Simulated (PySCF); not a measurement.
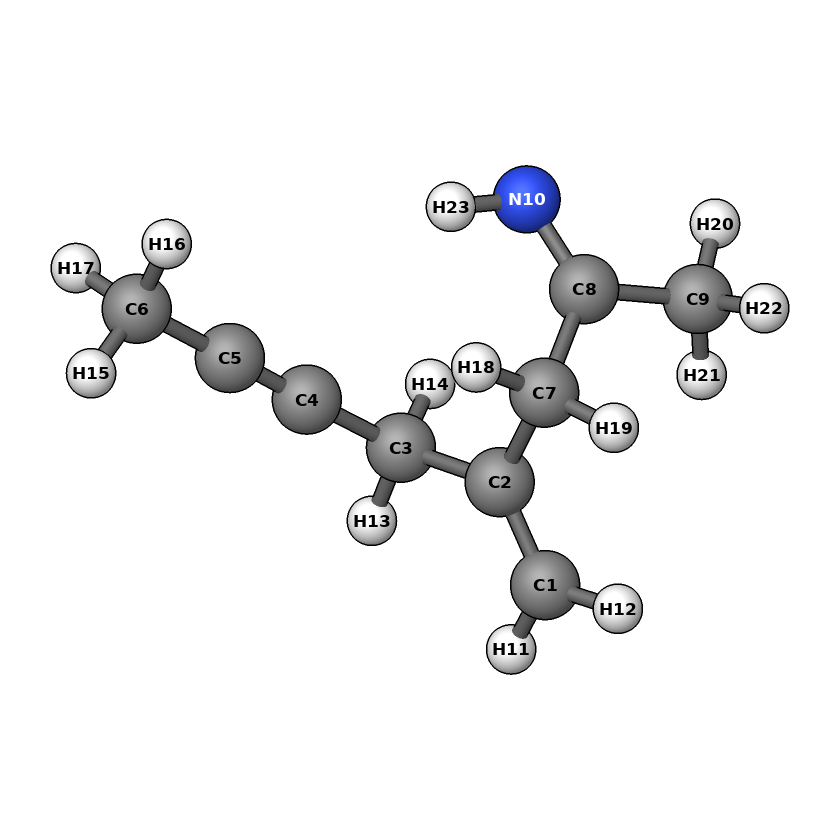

The computed structure is the end point of a PBE0-D3(BJ)/def2-SVP optimisation. No frequency run is at hand to confirm it as a minimum. Method: GIAO PBE0/pcSseg-1 NMR shielding, non-relativistic, IEF-PCM dichloromethane (PySCF 2.14.0). Principal shieldings σ11 ≤ σ22 ≤ σ33, span Ω = σ33 − σ11, skew κ = 3(σiso − σ22)/Ω.

Give the shielding tensors of the N atoms.

```csv
atom,σ11,σ22,σ33,σiso,Ω,κ
N10,−338.4,−72.3,192.5,−72.8,530.8,0.00
```

Shieldings and span in ppm.

Time and hardware: the PBE0/pcSseg-1 NMR shielding run behind this (23 atoms in its input) took 2.4 min (wall time) on one thread (processor not recorded).
